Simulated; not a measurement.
# Optical response of Ba3TiO (model structure)

What colour and refractive index does Ba3TiO (model structure) have at this level of theory? The cell was made here by substitution or stacking, whether or not such a phase is known. It was built so: All Sn replaced by Ti and Sr replaced by Ba in the Pm-3m structure of Sr3SnO.

Calculated with an electronic-structure code; DFT, PBE, plane-wave PAW, default files, scalar-relativistic, independent-particle optical response without local fields.

## (1) The structure

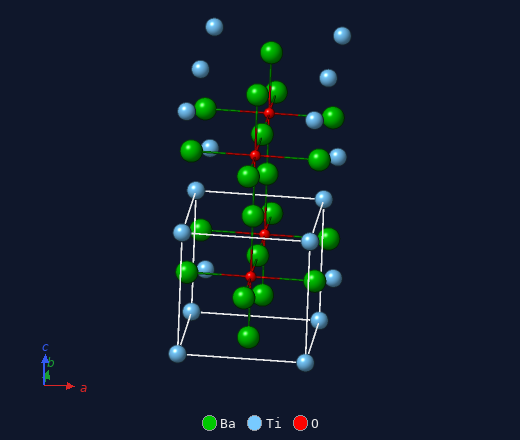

Start, viewed slightly off an axis; barium green, titanium blue, oxygen red. 1×2×2 cells are drawn. Some periodic images of atoms are drawn too.

As a file:

```cif
data_structure
_symmetry_space_group_name_H-M 'P 1'
_symmetry_Int_Tables_number 1
_cell_length_a 5.5925
_cell_length_b 5.5925
_cell_length_c 5.5925
_cell_angle_alpha 90.000
_cell_angle_beta 90.000
_cell_angle_gamma 90.000
_cell_volume 174.91
loop_
_atom_site_label
_atom_site_type_symbol
_atom_site_fract_x
_atom_site_fract_y
_atom_site_fract_z
_atom_site_occupancy
Ba1 Ba 0.50000 0.50000 0.00000 1
Ba2 Ba 0.50000 0.00000 0.50000 1
Ba3 Ba 0.00000 0.50000 0.50000 1
Ti4 Ti 0.00000 0.00000 0.00000 1
O5 O 0.50000 0.50000 0.50000 1
```

## (2) Relaxation

The structure was built or cut out here, so it is relaxed before any spectrum is computed.

This step: DFT, PBE, plane-wave PAW, default files, scalar-relativistic, relaxation.

input.yaml reads:

```yaml
crystal:
  lattice:
    - [5.59246582, 0.0, 0.0]
    - [0.0, 5.59246582, 0.0]
    - [0.0, 0.0, 5.59246582]
  atoms:
    - { symbol: Ba, position: [0.5, 0.5, 0.0] }
    - { symbol: Ba, position: [0.5, 0.0, 0.5] }
    - { symbol: Ba, position: [0.0, 0.5, 0.5] }
    - { symbol: Ti, position: [0.0, 0.0, 0.0] }
    - { symbol: O, position: [0.5, 0.5, 0.5] }
kpoints:
  mp_grid: { grid: [4, 4, 4] }
scf:
  occupations: { method: fermi_dirac, width: 0.05 }
hamiltonian:
  xc: pbe
  pseudopotentials: { kind: paw }
output:
  forces: true
  stress: true
relax:
  f_tol: 0.02
  max_steps: 50
  cell: {}
```

Run with:

```
$ dft run input.yaml --threads 2 --pin off --max-ram 5120MiB --backend cpu --events-out ev --progress --plain --runs-dir out
```

Numbers of over 12 decimals in the logs are rounded to 6 here.

Output:

```text
Engine: dft, aarch64-unknown-linux-gnu
Pseudopotentials: kind: paw
Pseudopotential: Ba, paw, valence charge 10, recommended cutoff 420 eV (normal), Ba.paw
Pseudopotential: Ti, paw, valence charge 12, recommended cutoff 420 eV (normal), Ti.paw
Pseudopotential: O, paw, valence charge 6, recommended cutoff 420 eV (normal), O.paw
Functional definition: PBE
  parameter kappa = 0.804
  parameter beta = 0.066725
  exchange = pbe_x(kappa = kappa, mu = beta*pi^2/3)
  correlation = pbe_c(beta = beta)
Crystal: 5 atoms, lattice volume = 174.908 Å³
Basis set: ecut = 420 eV, 3407 PW (Γ), exchange–correlation on 80×80×80 points (8 copies of the dense FFT grid, shifted against one another)
Bands: 29, of which v1, the nominal top of the filled ones, is band 24 counted from 1 (23 counted from 0)
Symmetry: 48 space group operations
Space group: Pm-3m (ITA 221), of the structure as read, at distance tolerance 5.6e-5 Å
k-points: 10 of 64
Non-local potential: Ba, projectors of the file, l = 0: 3, l = 1: 2, l = 2: 2, l = 3: 2
Non-local potential: Ti, projectors of the file, l = 0: 3, l = 1: 2, l = 2: 3, l = 3: 1
Non-local potential: O, projectors of the file, l = 0: 2, l = 1: 2, l = 2: 1
PAW form: soft (Blöchl's): semilocal exchange-correlation on the pseudo side does not see the compensation charge
PAW one-centre angular grid: Ba, 194 points (default); XC on 64 Gauss nodes
PAW one-centre angular grid: Ti, 590 points (default); XC on 64 Gauss nodes
PAW one-centre angular grid: O, 110 points (default); XC on 64 Gauss nodes
Initial density: superposition of atomic densities (neutral atoms: chi_scale 0, normalization atom), corrected by the library's trained network
Initial wavefunctions: pseudopotential atomic-orbital guess
Functional: x = pbe(κ = 0.804, μ = 0.219515), c = pbe(β = 0.066725)
SCF iter   1: F=—  HF=-20915.712569 eV  |F-HF|=—  |Δ(HF+E_count)|=         —  Δρ=6.07e-3  dr2=1.53e-1  ethr=1.77e-3  ⟨swp⟩=7.0  Hψ=1517  notcnv=0
preconditioner: auto → Kerker (q_TF=auto, 2.199 Å⁻¹)  [metal: Δε(μ)=0.051 eV  Ē_g=8.580 eV  σ=0.050 eV  W_gap=0.24  n_scr=26 (ndim 8)  ℏωp=15.9 eV  f_vac=0.000  D(μ)=13.41/eV (n_scr^D=146)]
SCF iter   2: F=—  HF=-20915.706843 eV  |F-HF|=—  |Δ(HF+E_count)|=   5.73e-3  Δρ=2.94e-3  dr2=3.88e-2  ethr=3.19e-4  ⟨swp⟩=1.2  Hψ=374  notcnv=0
SCF iter   3: F=—  HF=-20915.706107 eV  |F-HF|=—  |Δ(HF+E_count)|=   7.36e-4  Δρ=1.40e-3  dr2=3.31e-3  ethr=8.07e-5  ⟨swp⟩=2.0  Hψ=348  notcnv=0
SCF iter   4: F=—  HF=-20915.705588 eV  |F-HF|=—  |Δ(HF+E_count)|=   5.20e-4  Δρ=3.71e-4  dr2=2.82e-4  ethr=6.89e-6  ⟨swp⟩=2.0  Hψ=498  notcnv=0
SCF iter   5: F=—  HF=-20915.705593 eV  |F-HF|=—  |Δ(HF+E_count)|=   4.81e-6  Δρ=8.21e-5  dr2=2.44e-5  ethr=5.87e-7  ⟨swp⟩=2.0  Hψ=365  notcnv=0
SCF iter   6: F=—  HF=-20915.705548 eV  |F-HF|=—  |Δ(HF+E_count)|=   4.41e-5  Δρ=3.46e-5  dr2=4.96e-6  ethr=5.08e-8  ⟨swp⟩=2.0  Hψ=451  notcnv=0
SCF iter   7: F=—  HF=-20915.705549 eV  |F-HF|=—  |Δ(HF+E_count)|=   1.37e-7  Δρ=7.86e-6  dr2=3.67e-7  ethr=1.03e-8  ⟨swp⟩=1.9  Hψ=399  notcnv=0
SCF iter   8: F=-20915.705548 eV  HF=-20915.705549 eV  |F-HF|=1.87e-8  |Δ(HF+E_count)|=   2.25e-8  Δρ=1.79e-6  dr2=2.44e-8  ethr=2.08e-10  ⟨swp⟩=5.5  Hψ=1182  notcnv=0
SCF 1 converged in 8 iterations: F = -20915.705548 eV  dr2 = 2.44e-8
  greatest PAW one-centre occupation: 0.999 electrons in one spin orbital (limit 2), on the Ti atom at site 3 (counted from 0), in its partial waves of l = 0
relax step   1: F+E_penalty+E_count = -20915.70554850 eV  Δ(F+E_penalty+E_count) = +0.000e0 eV  max|allowed force component| = 3.621e-29 eV/Å  Δτ_max = 0.0000 Å  P = -1.606 GPa  Ω = 174.908 Å³  (8 SCF iters, dr2 threshold 1.00e-7 eV, accepted)
Crystal: 5 atoms, lattice volume = 164.531 Å³
Basis set: ecut = 420 eV, 3191 PW (Γ), exchange–correlation on 80×80×80 points (8 copies of the dense FFT grid, shifted against one another)
Initial density: handed on by an earlier stage of this run
Initial wavefunctions: those handed on with the density
iter 1 solved again at ethr=1.65e-4 eV; its pass at ethr=3.10e-3 eV (dr2=7.91e-2 eV) is discarded
SCF iter   1: F=—  HF=-20915.771050 eV  |F-HF|=—  |Δ(HF+E_count)|=         —  Δρ=5.03e-3  dr2=8.08e-2  ethr=1.65e-4  ⟨swp⟩=1.2  Hψ=1615  notcnv=0
preconditioner: auto → Kerker (q_TF=auto, 2.222 Å⁻¹)  [metal: Δε(μ)=0.009 eV  Ē_g=8.657 eV  σ=0.050 eV  W_gap=0.04  n_scr=26 (ndim 8)  ℏωp=16.4 eV  f_vac=0.000  D(μ)=12.63/eV (n_scr^D=146)]
SCF iter   2: F=—  HF=-20915.766527 eV  |F-HF|=—  |Δ(HF+E_count)|=   4.52e-3  Δρ=2.04e-3  dr2=1.23e-2  ethr=1.65e-4  ⟨swp⟩=1.9  Hψ=325  notcnv=0
SCF iter   3: F=—  HF=-20915.765905 eV  |F-HF|=—  |Δ(HF+E_count)|=   6.23e-4  Δρ=4.93e-4  dr2=3.88e-4  ethr=2.57e-5  ⟨swp⟩=2.1  Hψ=380  notcnv=0
SCF iter   4: F=—  HF=-20915.765831 eV  |F-HF|=—  |Δ(HF+E_count)|=   7.35e-5  Δρ=2.47e-4  dr2=8.46e-5  ethr=8.09e-7  ⟨swp⟩=2.0  Hψ=475  notcnv=0
SCF iter   5: F=—  HF=-20915.765835 eV  |F-HF|=—  |Δ(HF+E_count)|=   3.86e-6  Δρ=6.81e-5  dr2=8.64e-6  ethr=1.76e-7  ⟨swp⟩=2.0  Hψ=355  notcnv=0
SCF iter   6: F=—  HF=-20915.765836 eV  |F-HF|=—  |Δ(HF+E_count)|=   6.75e-7  Δρ=1.84e-5  dr2=8.34e-7  ethr=1.80e-8  ⟨swp⟩=2.2  Hψ=479  notcnv=0
SCF iter   7: F=-20915.765836 eV  HF=-20915.765836 eV  |F-HF|=6.91e-8  |Δ(HF+E_count)|=   5.15e-8  Δρ=5.83e-6  dr2=9.34e-8  ethr=1.04e-9  ⟨swp⟩=4.4  Hψ=1078  notcnv=0
SCF 2 converged in 7 iterations: F = -20915.765836 eV  dr2 = 9.34e-8
relax step   2: F+E_penalty+E_count = -20915.76583572 eV  Δ(F+E_penalty+E_count) = -6.029e-2 eV  max|allowed force component| = 2.827e-30 eV/Å  Δτ_max = 0.0000 Å  P = -0.040 GPa  Ω = 164.531 Å³  energy of the carried Pulay correction = +4.684e-3 eV  (7 SCF iters, dr2 threshold 5.00e-7 eV, accepted)
Initial wavefunctions: pseudopotential atomic-orbital guess (no wavefunctions were taken with the density)
iter 1 solved again at ethr=3.99e-7 eV; its pass at ethr=3.10e-3 eV (dr2=1.92e-4 eV) is discarded
SCF iter   1: F=—  HF=-20915.762455 eV  |F-HF|=—  |Δ(HF+E_count)|=         —  Δρ=1.49e-4  dr2=5.35e-6  ethr=3.99e-7  ⟨swp⟩=3.4  Hψ=2279  notcnv=0
preconditioner: auto → Kerker (q_TF=auto, 2.222 Å⁻¹)  [metal: Δε(μ)=0.014 eV  Ē_g=8.700 eV  σ=0.050 eV  W_gap=0.07  n_scr=26 (ndim 8)  ℏωp=16.4 eV  f_vac=0.000  D(μ)=12.88/eV (n_scr^D=146)]
SCF iter   2: F=—  HF=-20915.762431 eV  |F-HF|=—  |Δ(HF+E_count)|=   2.42e-5  Δρ=7.35e-5  dr2=2.11e-6  ethr=1.11e-8  ⟨swp⟩=2.0  Hψ=504  notcnv=0
SCF iter   3: F=—  HF=-20915.762431 eV  |F-HF|=—  |Δ(HF+E_count)|=   9.35e-8  Δρ=3.27e-5  dr2=2.42e-7  ethr=4.40e-9  ⟨swp⟩=2.0  Hψ=423  notcnv=0
SCF iter   4: F=—  HF=-20915.762432 eV  |F-HF|=—  |Δ(HF+E_count)|=   6.67e-7  Δρ=1.18e-6  dr2=5.61e-9  ethr=5.04e-10  ⟨swp⟩=2.0  Hψ=446  notcnv=0
SCF iter   5: F=—  HF=-20915.762432 eV  |F-HF|=—  |Δ(HF+E_count)|=  1.78e-10  Δρ=5.29e-7  dr2=1.90e-9  ethr=1.17e-11  ⟨swp⟩=2.0  Hψ=491  notcnv=0
SCF iter   6: F=—  HF=-20915.762432 eV  |F-HF|=—  |Δ(HF+E_count)|=  5.09e-10  Δρ=1.85e-7  dr2=1.08e-10  ethr=3.96e-12  ⟨swp⟩=2.7  Hψ=502  notcnv=0
SCF iter   7: F=-20915.762432 eV  HF=-20915.762432 eV  |F-HF|=2.18e-11  |Δ(HF+E_count)|=  1.46e-11  Δρ=3.98e-8  dr2=3.73e-12  ethr=1.00e-12  ⟨swp⟩=5.1  Hψ=1110  notcnv=0
SCF 3 converged in 7 iterations: F = -20915.762432 eV  dr2 = 3.73e-12
relax step   3: F+E_penalty+E_count = -20915.76243163 eV  Δ(F+E_penalty+E_count) = +3.404e-3 eV  max|allowed force component| = 7.231e-30 eV/Å  Δτ_max = 0.0000 Å  P = -0.078 GPa  Ω = 164.531 Å³  stress off target by 7.85e-2 GPa  SCF on the basis re-selected at this cell (its energy is not comparable with the rows above)  (7 SCF iters)
[...]
relax step   4: F+E_penalty+E_count = -20915.76276618 eV  Δ(F+E_penalty+E_count) = -3.346e-4 eV  max|allowed force component| = 1.993e-29 eV/Å  Δτ_max = 0.0000 Å  P = +0.006 GPa  Ω = 164.043 Å³  energy of the carried Pulay correction = +2.237e-4 eV  (6 SCF iters, dr2 threshold 1.54e-8 eV, accepted)
iter 1 solved again at ethr=4.24e-7 eV; its pass at ethr=3.10e-3 eV (dr2=2.04e-4 eV) is discarded
SCF iter   1: F=—  HF=-20915.762551 eV  |F-HF|=—  |Δ(HF+E_count)|=         —  Δρ=9.68e-6  dr2=3.35e-8  ethr=4.24e-7  ⟨swp⟩=3.3  Hψ=2305  notcnv=0
eigensolver tolerance schedule: the retry pair's looser diagonalisation over-reported the residual by 6081.61 of it (diagonalisation noise at 4.95 of the residual, at the tolerance the schedule requests for it); recorded, not acted on — ethr = c·dr2/N_el stays at c = 1.0e-1
preconditioner: auto → Kerker (q_TF=auto, 2.223 Å⁻¹)  [metal: Δε(μ)=0.013 eV  Ē_g=8.700 eV  σ=0.050 eV  W_gap=0.07  n_scr=26 (ndim 8)  ℏωp=16.4 eV  f_vac=0.000  D(μ)=12.83/eV (n_scr^D=146)]
SCF iter   2: F=—  HF=-20915.762513 eV  |F-HF|=—  |Δ(HF+E_count)|=   3.78e-5  Δρ=5.08e-6  dr2=1.05e-8  ethr=6.97e-11  ⟨swp⟩=4.0  Hψ=883  notcnv=0
SCF iter   3: F=—  HF=-20915.762513 eV  |F-HF|=—  |Δ(HF+E_count)|=   1.34e-8  Δρ=2.38e-6  dr2=1.91e-9  ethr=2.18e-11  ⟨swp⟩=2.0  Hψ=400  notcnv=0
SCF iter   4: F=—  HF=-20915.762513 eV  |F-HF|=—  |Δ(HF+E_count)|=   3.94e-9  Δρ=2.53e-7  dr2=1.58e-10  ethr=3.98e-12  ⟨swp⟩=2.0  Hψ=428  notcnv=0
SCF iter   5: F=—  HF=-20915.762513 eV  |F-HF|=—  |Δ(HF+E_count)|=  1.09e-11  Δρ=1.11e-7  dr2=5.29e-11  ethr=1.00e-12  ⟨swp⟩=2.0  Hψ=337  notcnv=0
iter 6 did not close the SCF: its close was put off for the readings that it lacked (scf_convergence_deferred on its scf_iter line)
SCF iter   6: F=-20915.762513 eV  HF=-20915.762513 eV  |F-HF|=7.28e-12  |Δ(HF+E_count)|=  3.64e-12  Δρ=3.55e-8  dr2=5.85e-12  ethr=1.00e-12  ⟨swp⟩=1.1  Hψ=291  notcnv=0
iter 7 did not close the SCF: its close was put off for the readings that it lacked (scf_convergence_deferred on its scf_iter line)
SCF iter   7: F=-20915.762513 eV  HF=-20915.762513 eV  |F-HF|=0.00e0  |Δ(HF+E_count)|=  3.64e-12  Δρ=1.16e-8  dr2=3.48e-13  ethr=1.00e-12  ⟨swp⟩=1.0  Hψ=290  notcnv=0
iter 8 did not close the SCF: its close was put off for the readings that it lacked (scf_convergence_deferred on its scf_iter line)
SCF iter   8: F=-20915.762513 eV  HF=-20915.762513 eV  |F-HF|=3.64e-12  |Δ(HF+E_count)|=    0.00e0  Δρ=3.31e-9  dr2=2.99e-14  ethr=1.00e-12  ⟨swp⟩=1.1  Hψ=291  notcnv=0
iter 9 did not close the SCF: its close was put off for the readings that it lacked (scf_convergence_deferred on its scf_iter line)
SCF iter   9: F=-20915.762513 eV  HF=-20915.762513 eV  |F-HF|=1.09e-11  |Δ(HF+E_count)|=  3.64e-12  Δρ=6.60e-10  dr2=5.58e-16  ethr=1.00e-12  ⟨swp⟩=1.0  Hψ=290  notcnv=0
SCF iter  10: F=-20915.762513 eV  HF=-20915.762513 eV  |F-HF|=1.09e-11  |Δ(HF+E_count)|=  1.09e-11  Δρ=1.61e-10  dr2=1.46e-16  ethr=1.00e-12  ⟨swp⟩=3.2  Hψ=742  notcnv=0
SCF 5 converged in 10 iterations: F = -20915.762513 eV  dr2 = 1.46e-16
relax step   5: F+E_penalty+E_count = -20915.76251318 eV  Δ(F+E_penalty+E_count) = +2.530e-4 eV  max|allowed force component| = 1.699e-29 eV/Å  Δτ_max = 0.0000 Å  P = +0.004 GPa  Ω = 164.043 Å³  stress off target by 4.43e-3 GPa  SCF on the basis re-selected at this cell (its energy is not comparable with the rows above)  (10 SCF iters)
basis re-selected at this cell: Δ(F+E_penalty+E_count) = +2.530e-4 eV, ΔP = -0.002 GPa vs the last step (what re-selecting the basis moved, of the pressure what is left beyond the Pulay correction that the steps carried, after the strain that the cell walked since its last selection, with what the two solves' SCF thresholds leave and, on support functions, any second-order correction that the steps lacked; it is no m [...]
SCF converged after 10 iterations
Free energy (F): -20915.762513 eV
Harris-Foulkes:  -20915.762513 eV  (|F-HF|=1.09e-11)
Internal energy: -20915.661394 eV  (E = F + TS)
E sigma→0 (E₀):  -20915.711954 eV
Entropy (-TS):   -0.101119 eV (-20.224 meV/atom)
Fermi energy:    8.638097 eV
--- Per-component energies (eV) ---
  E_band       = -361.919427
  E_kinetic    = 950.231883
  E_local      = -2472.061193  (includes V_loc(G=0)·N_el)
  E_nonlocal   = 231.589791
  E_hartree    = 931.787049
  E_xc         = -673.484923
  E_vxc        = -620.519112  (∫ρ·V_xc dr)
  E_paw        = -16883.883923  (= ΣΔE_a)
  E_vpaw       = -314.737398  (= ΣTr[D̂ρ^β])
  E_aug_tail   = 0.002506  (compensation charges beyond the density's cutoff)
  E_ewald      = -2999.842583
  E_smearing   = -0.101119  (= −TS)
  E_closure    = -0.000000  (closes the sum)
  Σ components = -20915.762513   (vs F -20915.762513, Δ=0.00e0)
--- Forces (eV/Å), atoms counted from 1 ---
  atom   1  Ba     0.00000000     0.00000000     0.00000000
  atom   2  Ba     0.00000000    -0.00000000    -0.00000000
  atom   3  Ba    -0.00000000     0.00000000    -0.00000000
  atom   4  Ti    -0.00000000    -0.00000000     0.00000000
  atom   5  O      0.00000000     0.00000000     0.00000000
  max |Σ_I F_I| component: 2.42e-29 eV/Å
--- Stress (GPa, compression-positive) ---
        0.004429       0.000000      -0.000000
        0.000000       0.004429      -0.000000
       -0.000000      -0.000000       0.004429
  P = ⅓ Tr σ = 0.0044 GPa (0.044 kbar)
--- Relaxed structure (3 steps of the walk, 3 accepted, 2 SCFs on fresh bases) ---
  F+E_penalty+E_count = -20915.76251318 eV   max|allowed force component| = 1.699e-29 eV/Å   (the final SCF, on the basis selected at the relaxed cell)
  cell:  # Å, volume = 164.0430 Å³
    - [5.474182, 0, 0]
    - [0, 5.474182, 0.0]
    - [0, 0.0, 5.474182]
  atoms:
    - { symbol: Ba, position: [0.500000, 0.500000, 0] }
    - { symbol: Ba, position: [0.500000, 0, 0.500000] }
    - { symbol: Ba, position: [0, 0.500000, 0.500000] }
    - { symbol: Ti, position: [0, 0, 0] }
    - { symbol: O, position: [0.500000, 0.500000, 0.500000] }
```

Run time: 8.1 s. Hardware: 2 threads of Arm Neoverse V2, shared host; peak memory 0.45 GiB; 16 s of CPU time.

Relaxation path:

| step | energy less that of the first step (eV) | largest force component (eV/Å) | pressure (GPa) | volume (Å³) |
| --- | --- | --- | --- | --- |
| 1 | 0.0000 | 0.0000 | -1.61 | 174.91 |
| 2 | -0.0603 | 0.0000 | -0.04 | 164.53 |
| 3* | -0.0569 | 0.0000 | -0.08 | 164.53 |
| 4 | -0.0572 | 0.0000 | 0.01 | 164.04 |
| 5* | -0.0570 | 0.0000 | 0.00 | 164.04 |

Relaxation steps marked * repeat the geometry before them on a plane-wave basis chosen anew for their cell, so energy and pressure can jump there.

Forces are held to the 48 operations that the run works with; a distortion that breaks them can't arise in this run.

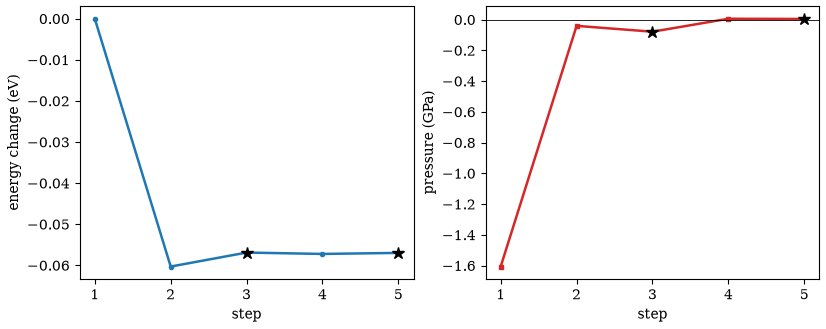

Energy and pressure along the relaxation. Stars mark steps on a basis chosen anew.

| conventional cell, symmetrised | before | after | change |
| --- | --- | --- | --- |
| a (Å) | 5.592 | 5.474 | -2.1 % |
| b (Å) | 5.592 | 5.474 | -2.1 % |
| c (Å) | 5.592 | 5.474 | -2.1 % |
| volume (Å³/atom) | 34.98 | 32.81 | -6.2 % |

Final coordinates:

```xyz
5
Lattice="5.4742 0.0000 0.0000 0.0000 5.4742 0.0000 0.0000 0.0000 5.4742" Properties=species:S:1:pos:R:3 pbc="T T T"
Ba    2.7371    2.7371    0.0000
Ba    2.7371    0.0000    2.7371
Ba    0.0000    2.7371    2.7371
Ti    0.0000    0.0000    0.0000
O     2.7371    2.7371    2.7371
```

The relaxation ends with a pressure of 0.00 GPa.

(Part 1 of 2 ends here.)

[Logs are printed without paths, hosts, clocks, repeated set-up lines and the standing remarks that a program may print on its own settings, such as how far it seeks lower states.]

[Hosts, paths, dates, database ids (printed as entryN), source tags and the programs' standing remarks are cut or masked in the printed files.]
